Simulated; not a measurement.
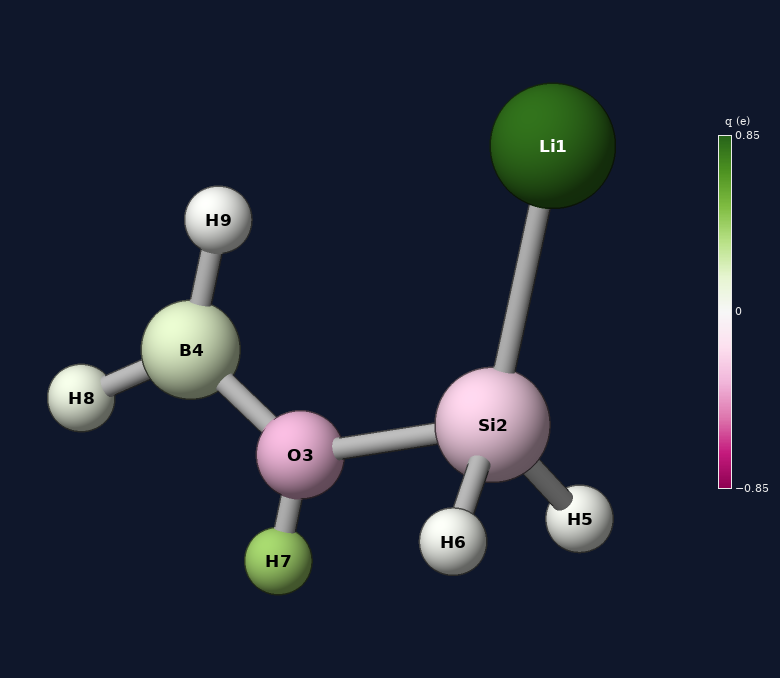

Atoms are coloured by their Mulliken charges. Charge +1, singlet. Computed geometry: PBE0-D4/def2-TZVP optimisation. No frequency run is at hand to confirm it as a minimum. Level of theory: RKS PBE0-D4/def2-TZVP.

Give the Mulliken charges atom by atom.

```csv
atom,value (e)
Li1,0.81
Si2,−0.23
O3,−0.34
B4,0.18
H5,0.03
H6,0.03
H7,0.40
H8,0.09
H9,0.02
```

Mulliken values depend strongly on the basis set and can even reverse the polarity of a bond.

The PBE0-D4/def2-TZVP run behind this (9 atoms in its input) took 20 s on 2 threads of Arm Neoverse V2. The host was shared, so the time is rough. The program was a development build.
